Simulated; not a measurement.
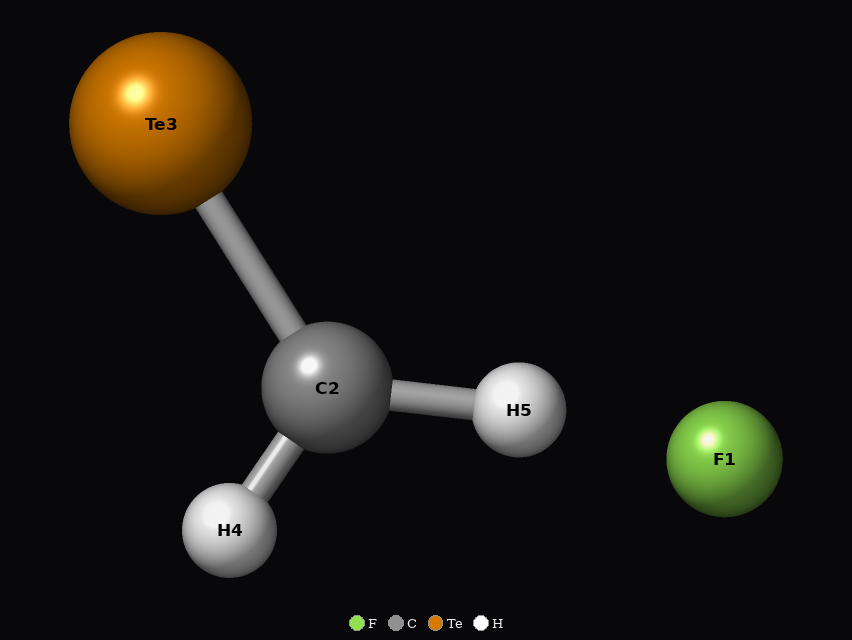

Charge −1, singlet. The computed structure is the end point of a PBE0-D4/def2-TZVPD optimisation. No frequency run is at hand to confirm it as a minimum.

Describe the coordination of atom 2.

C2 has 3 neighbours (Te3 at 1.97, H4 at 1.09, H5 at 1.22 Å); the arrangement is trigonal planar.

The PBE0-D4/def2-TZVPD run behind this (5 atoms in its input) took 23 s on 2 threads of Arm Neoverse V1. The host was shared with other jobs. The program was a development build.
